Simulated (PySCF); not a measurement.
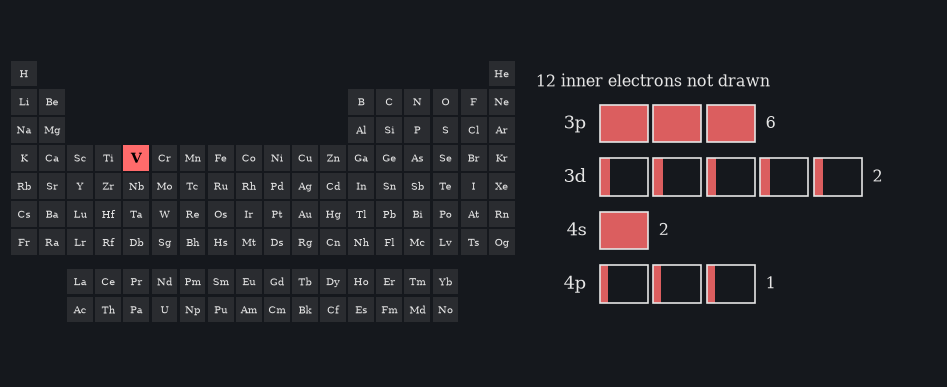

Left, the place of vanadium in the periodic table; right, the outer shells of the nominal configuration: a box for each of the 2l + 1 orbitals, shaded by the share of the shell that is filled, with the electron count at the right.

## Run report: V, atomic calculation

- system: V, configuration 1s2 2s2 2p6 3s2 3p6 3d2 4s2 4p1, multiplicity 4.
- method: unrestricted B2PLYP, aug-cc-pVTZ-DK, spin-free X2C-1e, Gaussian nucleus (PySCF)

**The input**
```python
from pyscf import gto, scf, dft, mp, cc
import basis_set_exchange as bse
mol = gto.M(atom="V 0 0 0", charge=0, spin=3, symmetry="D2h",
            basis=gto.basis.parse(bse.get_basis("aug-cc-pVTZ-DK", elements=["V"], fmt="nwchem")),
            nucmod="G")
mf = dft.UKS(mol, xc="0.53*HF + 0.47*B88, 0.73*LYP").sfx2c1e()
mf.irrep_nelec = {'Ag': (5, 4), 'B1g': (1, 0), 'B1u': (2, 2), 'B2u': (3, 2), 'B3u': (2, 2)}
mf.kernel()
```

The script is an equivalent of what the driver set up; the driver started from orbitals of its own, so the log can be shorter than this script's would be, and it computed the properties (radii, ⟨L²⟩, response) afterwards. It held the occupations shell by shell, which the script's counts by irreducible representation don't always enforce. The second-order step of the double hybrid, with the core frozen, followed the SCF and isn't in the script.

Hardware: 1 CPU thread, shared host.

**The program's output (extracts)**
```
damping factor = 0
level_shift factor = 0
DIIS = <class 'pyscf.scf.diis.CDIIS'>
diis_start_cycle = 1
diis_space = 10
diis_damp = 0
SCF conv_tol = 1e-09
SCF conv_tol_grad = None
number electrons alpha = 13  beta = 10
XC functionals = 0.53*HF + 0.47*B88, 0.73*LYP
    A. D. Becke.,  Phys. Rev. A 38, 3098 (1988)
    C. Lee, W. Yang, and R. G. Parr.,  Phys. Rev. B 37, 785 (1988)
    B. Miehlich, A. Savin, H. Stoll, and H. Preuss.,  Chem. Phys. Lett. 157, 200 (1989)
cycle= 1 E= -948.693849174762  delta_E= -0.00918  |g|= 0.0257  |ddm|= 1.21
cycle= 2 E= -948.699915539975  delta_E= -0.00607  |g|= 0.0303  |ddm|= 0.197
cycle= 3 E= -948.701672743085  delta_E= -0.00176  |g|= 0.0332  |ddm|= 0.0471
cycle= 4 E= -948.694097458495  delta_E= 0.00758  |g|= 0.0282  |ddm|= 0.324
cycle= 5 E= -948.692695001474  delta_E= 0.0014  |g|= 0.0435  |ddm|= 0.289
cycle= 6 E= -948.692545302723  delta_E= 0.00015  |g|= 0.0454  |ddm|= 0.0132
cycle= 7 E= -948.690389791077  delta_E= 0.00216  |g|= 0.0692  |ddm|= 0.172
cycle= 8 E= -948.690407588076  delta_E= -1.78e-05  |g|= 0.0584  |ddm|= 0.114
cycle= 9 E= -948.690492655793  delta_E= -8.51e-05  |g|= 0.03  |ddm|= 0.185
cycle= 10 E= -948.690673562587  delta_E= -0.000181  |g|= 0.00404  |ddm|= 0.131
cycle= 11 E= -948.690704439491  delta_E= -3.09e-05  |g|= 0.00266  |ddm|= 0.0163
cycle= 12 E= -948.69073453359  delta_E= -3.01e-05  |g|= 0.00671  |ddm|= 0.033
cycle= 13 E= -948.690760976424  delta_E= -2.64e-05  |g|= 0.00331  |ddm|= 0.0197
cycle= 14 E= -948.690746347201  delta_E= 1.46e-05  |g|= 0.00178  |ddm|= 0.0178
cycle= 15 E= -948.690746512725  delta_E= -1.66e-07  |g|= 0.00176  |ddm|= 0.0285
cycle= 16 E= -948.69074660552  delta_E= -9.28e-08  |g|= 0.000248  |ddm|= 0.0108
cycle= 17 E= -948.690746573098  delta_E= 3.24e-08  |g|= 4.9e-05  |ddm|= 0.00163
cycle= 18 E= -948.690746566312  delta_E= 6.79e-09  |g|= 1.31e-05  |ddm|= 0.000562
cycle= 19 E= -948.690746565068  delta_E= 1.24e-09  |g|= 3.85e-06  |ddm|= 0.000189
cycle= 20 E= -948.690746565049  delta_E= 1.88e-11  |g|= 3.07e-07  |ddm|= 4.63e-05
converged SCF energy = -948.690746565049  <S^2> = 3.77057  2S+1 = 4.0102718
```

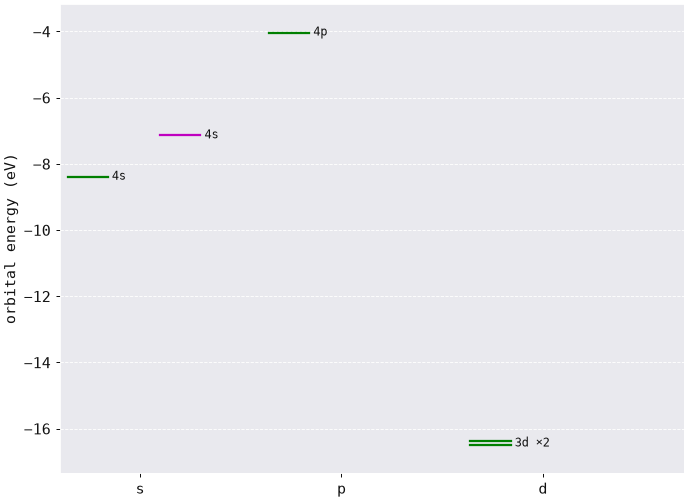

Orbital energies of the mean field, from the top down to −16.5 eV, by angular momentum, α spin at the left of each column and β at the right; ×n counts the orbitals under one label. Empty levels that the record names by l alone aren't drawn. The highest filled orbital is 4p α at −4.03 eV, the lowest empty one d α at −5.37 eV.

**Results in brief**

- outcome: converged
- total energy: −948.710965 hartree
- mean-field energy: −948.690747 hartree
- second-order correlation (valence shells only, unscaled; the total energy holds 0.27 of it): −0.074881 hartree
- ⟨S²⟩: 3.771
- ⟨L²⟩: 14.09
- SCF iterations: 20
- CPU time: 6.4 s (integrals apart)

**Notes**

The driver held the occupations shell by shell, and empty d levels lie below the filled 4p. This is not the ground configuration of the species. ⟨L²⟩ departs from that of the intended term, so the determinant mixes terms.
